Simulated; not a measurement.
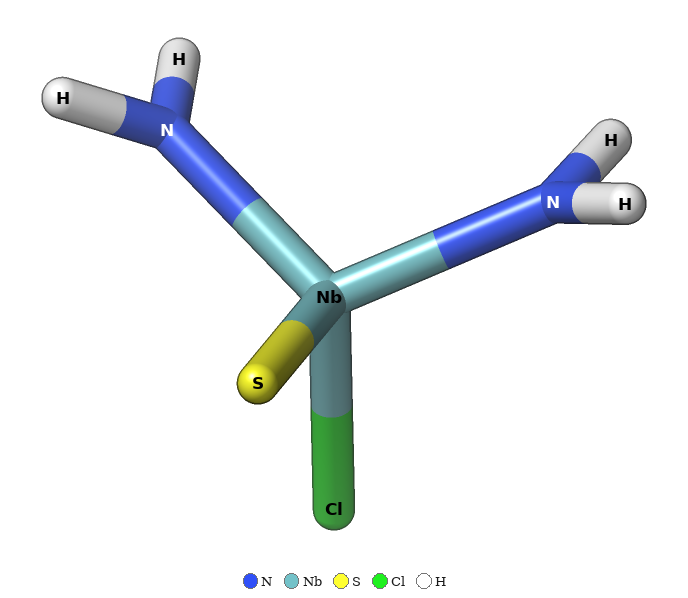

Starting geometry of the run.

Input file:

```yaml
crystal:
  periodic: [false, false, false]
  atoms:
    - {symbol: N, position_ang: [-1.283313, 0.853776, -0.653800]}
    - {symbol: Nb, position_ang: [0.433227, -0.049422, -0.441078]}
    - {symbol: N, position_ang: [0.609234, -0.826064, 1.340297]}
    - {symbol: S, position_ang: [0.520902, -1.640010, -1.864187]}
    - {symbol: Cl, position_ang: [2.121740, 1.499506, -0.738610]}
    - {symbol: H, position_ang: [-1.628914, 1.570215, -0.028810]}
    - {symbol: H, position_ang: [-1.965914, 0.651378, -1.369734]}
    - {symbol: H, position_ang: [0.487132, -0.307103, 2.200015]}
    - {symbol: H, position_ang: [0.794306, -1.798575, 1.538907]}
basis:
  gaussian: {orbitals: def2-SVP}
hamiltonian: {xc: {name: BLYP}, dispersion: d3bj}
md: {timestep: 0.5 fs, n_steps: 20, ensemble: nve, temperature: 1000, initial_velocities: maxwell_boltzmann, seed: 80}
```

Command:

```sh
dft run in.yaml --threads 4 --pin off --events-out ev --progress --plain --max-ram 10444MiB
```

What the program printed (its end):

```
mean field -27947.71193149 eV, -1027.0594698427 hartree, gradient 2.6e-5 eV, S^2 0.000000; 1 other end points of the search recorded, 0 dependent functions left out
the calculation of the forces begins
reference -27947.71237151 eV, -1027.0594860130 hartree; 32, 32 occupied and 83, 83 virtual orbitals, 1253 factors
md step    20: t =    10.00 fs  T =   815.1 K  F+E_penalty+E_count = -27948.31859709 eV  E_kin = 0.737529 eV  conserved = -27947.58106817 eV  (34 SCF iters, 3 dispersion substeps)
Total energy: -27948.31903710 eV, -1027.0817805625 hartree
Atom 0 at    -1.333113     0.883597    -0.623859 Å, force     0.758581     0.088901     0.867686 eV/Å
Atom 1 at     0.432877    -0.039115    -0.443525 Å, force    -0.208642    -0.491306    -0.031170 eV/Å
Atom 2 at     0.649707    -0.813648     1.383587 Å, force    -0.214015     1.087630    -0.359124 eV/Å
Atom 3 at     0.540972    -1.668085    -1.909147 Å, force    -0.213009     0.305526     0.349621 eV/Å
Atom 4 at     2.130340     1.482126    -0.732459 Å, force     0.431742     0.446571    -0.063522 eV/Å
Atom 5 at    -1.851102     1.459105     0.052604 Å, force     0.338070     0.199203     0.148647 eV/Å
Atom 6 at    -2.034824     0.462748    -1.192878 Å, force    -0.939954    -0.590892    -1.123632 eV/Å
Atom 7 at     0.538733    -0.171904     2.177903 Å, force     0.234416     0.418111     0.088043 eV/Å
Atom 8 at     0.254922    -1.666743     1.724371 Å, force    -0.187190    -1.463744     0.123451 eV/Å
Dipole moment:    -0.690722     0.166130     0.701490 e Å
```

The calculation finished and met its thresholds.

The calculation behind this (9 atoms in its input) took 17 s on 4 threads of Intel Xeon 6975P-C. The host was shared, and the program was a development build.
